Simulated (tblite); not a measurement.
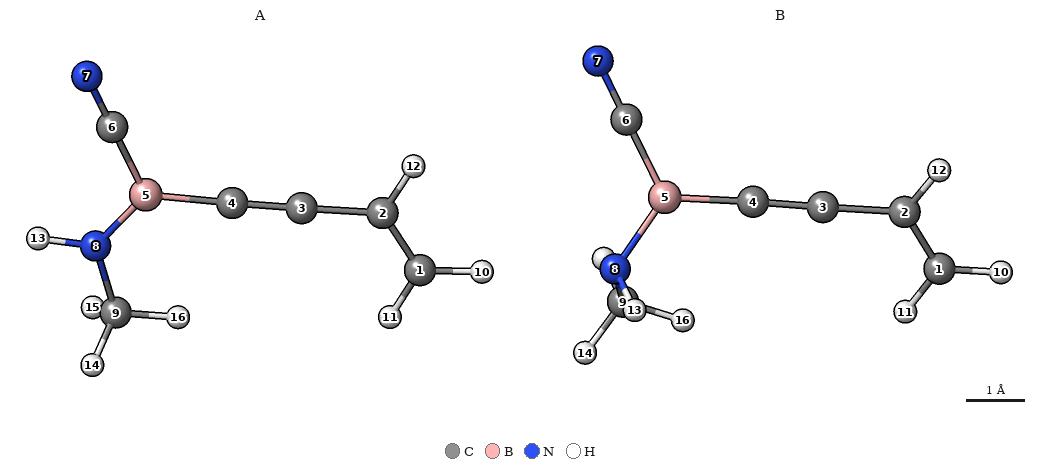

Two geometries of C₆H₇BN₂, drawn at one scale. One is the start of a relaxation, the other its converged end. The picture is a ball-and-stick view, seen at a tilt.

All numbers below come from GFN2-xTB geometry optimisation, gas phase (tblite 0.8.0). 

Q: Which of the two is the end point?

A: Structure A is the relaxed one. The largest move after the best rigid fit is that of H13, 2.12 Å. By element the largest moves are H 2.12 Å, N 0.84 Å, C 0.48 Å, B 0.05 Å. Near-neighbour distances that change, for instance: B5–N8 1.521 → 1.384 Å, N8–H13 1.048 → 1.011 Å, N8–C9 1.471 → 1.442 Å, C4–B5 1.536 → 1.512 Å. Bond angles that change, for instance: B5–N8–C9 110.5° → 127.0°, B5–N8–H13 108.3° → 120.2°, C9–N8–H13 108.1° → 112.8°. The energy falls by 31.1 kcal/mol in 110 geometry steps.

The GFN2-xTB geometry optimisation behind this (16 atoms in its input) took 1.2 s (wall time) on one thread of Arm Neoverse N1, with a peak memory of 0.18 GiB. The host was shared, so the time is rough.
